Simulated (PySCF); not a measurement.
Consider C$_{3}$H$_{7}$BClN.

The calculation's input:

```
{"job": {"kind": "uv", "xc": "PBE0", "basis": "def2-SVPD", "nstates": 6, "ntriplets": 2}, "charge": 0, "multiplicity": 1}
C      2.603967    -0.593147     0.174796
C      1.288240    -0.133577    -0.119039
N      0.229287     0.241707    -0.356989
B     -1.124732     0.855880    -0.421472
C     -2.203495    -0.247393     0.075500
Cl    -0.926013     2.250303     0.808322
H      3.287015    -0.298682    -0.621976
H      2.934079    -0.148089     1.113999
H      2.604537    -1.679007     0.270407
H     -1.280339     1.283511    -1.515108
H     -2.234366    -1.099783    -0.600498
H     -3.199187     0.186782     0.099999
H     -1.983382    -0.618018     1.074330
```

Launched as:

```sh
OMP_NUM_THREADS=1 python probes_run.py task.json out
```

Geometry: GFN2-xTB.

Level of theory: PySCF 2.14.0, PBE0/def2-SVPD, SCF density, gas phase.

**What can the converged electron density and electron localisation function tell about the bonding?**

C–N (1.15 Å): the density is about 3.5 e/Å³ at the midpoint; the ELF peaks at about 0.85 between the atoms; a multiple bond.
C–C (1.42 Å): the density is about 1.9 e/Å³ at the midpoint; the ELF peaks at about 0.95 between the atoms, as expected for a covalent bond.
B–N (1.49 Å): ρ is about 1.5 e/Å³ halfway; the ELF peaks at about 0.95 between the atoms, as expected for a shared but strongly polarised pair.
B–Cl (1.87 Å): ρ at the midpoint is about 1.1 e/Å³, with its minimum of 0.75 e/Å³ about 0.6 Å from B; the ELF peaks at about 0.90 between the atoms (a polar covalent bond).

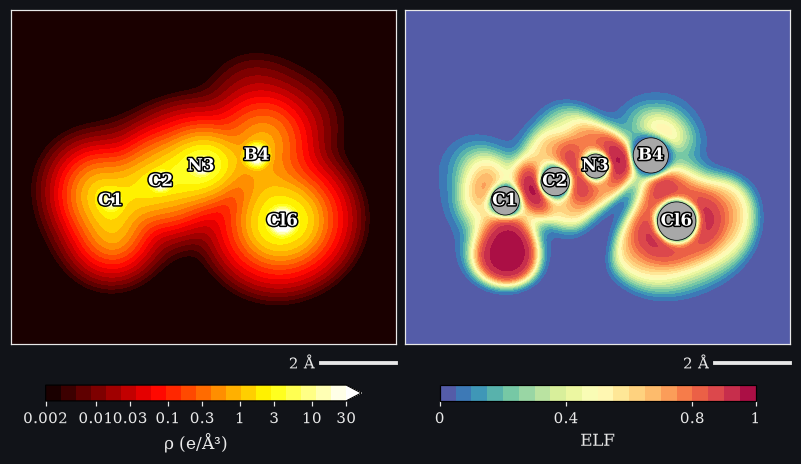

Computed electron density and electron localisation function on the plane of atoms N3, B4 and Cl6, in this order. Grey discs cover the atomic cores in the ELF map. 

The TDDFT PBE0/def2-SVPD run behind this (13 atoms in its input) took 22 s of wall time on one thread of Arm Neoverse V1, with a peak memory of 0.74 GiB. The host was shared with other jobs.
